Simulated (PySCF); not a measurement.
```xyz
16
charge -1, multiplicity 1
C     1.8392    0.0055   -0.5412
C     0.7218    0.1392    0.5600
C    -0.6479    0.3259   -0.1316
C    -1.6615    0.8892    0.9174
C    -1.1065   -1.0544   -0.5905
O    -1.0246   -1.9798    0.1781
O    -1.6045   -1.0881   -1.7307
H     2.6902   -0.4177   -0.0131
H     1.5395   -0.6910   -1.2938
H     1.9200    0.9859   -1.0716
H     0.5064   -0.7196    1.1772
H     0.8729    1.0727    1.0376
H    -0.6174    1.0840   -0.9894
H    -2.6406    0.7530    0.4626
H    -1.5121    1.9337    1.0655
H    -1.6390    0.3829    1.8315
```

Geometry: a frame of a GFN2-xTB molecular-dynamics simulation, not a minimum.

What structure does this define?

The species is C5H9O2(-). As SMILES it reads `CC[C@H](C)C(=O)[O-]`. It has no ring. Coordination: 4 C tetrahedral; 1 C trigonal planar.

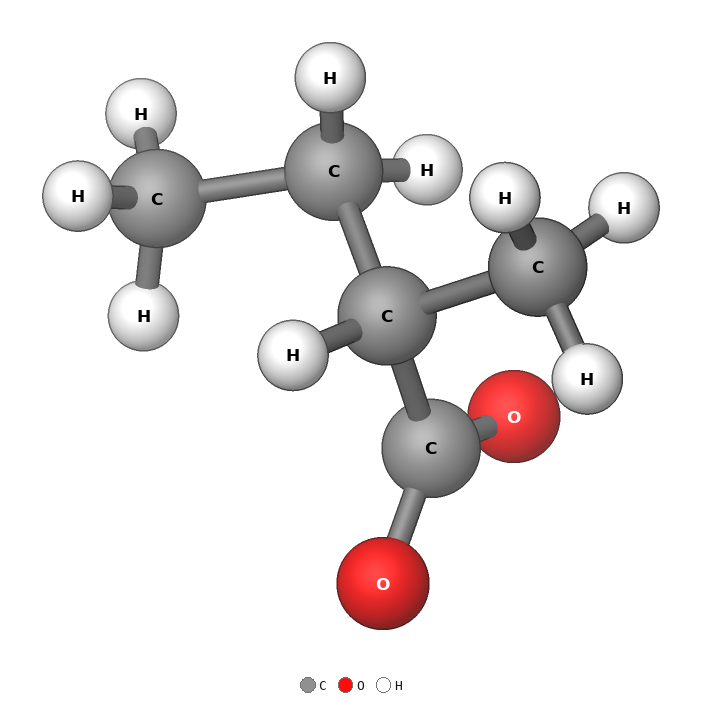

The PBE0/pcSseg-1 NMR shielding run behind this (16 atoms in its input) took 70 s of wall time on one thread (processor not recorded).
